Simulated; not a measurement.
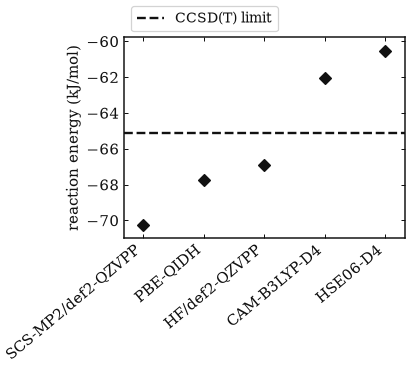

Electronic reaction energy of GaSiH₄SOF ([OH][Ga]([SH])[SiH2]F) + SiH₄S ([SiH3]S) → Si₂H₅SF (F[SiH2]S[SiH3]) + GaH₃SO ([OH][GaH][SH]) (SMILES in brackets) at several levels (functionals in def2-TZVPP unless a basis is named), isolated molecules at PBE0-D4 triple-zeta geometries, minima by their frequencies, no zero-point or thermal terms. The line is frozen-core CCSD(T) at the basis limit (MP2 extrapolated from triple and quadruple zeta, plus CCSD(T) less MP2 in a smaller set). PBE-QIDH holds a correlation term that converges slowly with the basis, so part of the distance to the limit is basis error. No dispersion term is added to PBE-QIDH. The distance of SCS-MP2/def2-QZVPP to the limit includes basis error.

Which level comes closest to the line (CCSD(T) limit), and which misses most?

Answer. Closest HF/def2-QZVPP (−66.9 kJ/mol), against −65.1 kJ/mol; farthest SCS-MP2/def2-QZVPP (−70.2 kJ/mol).

What range do the values span, the line included?

Answer. From −70.2 kJ/mol (SCS-MP2/def2-QZVPP) to −60.6 kJ/mol (HSE06-D4).

Note: no scalar relativity up to krypton; outer-core shells are correlated without core-valence functions, which makes the correlated values less sure; one conformer of each flexible molecule.
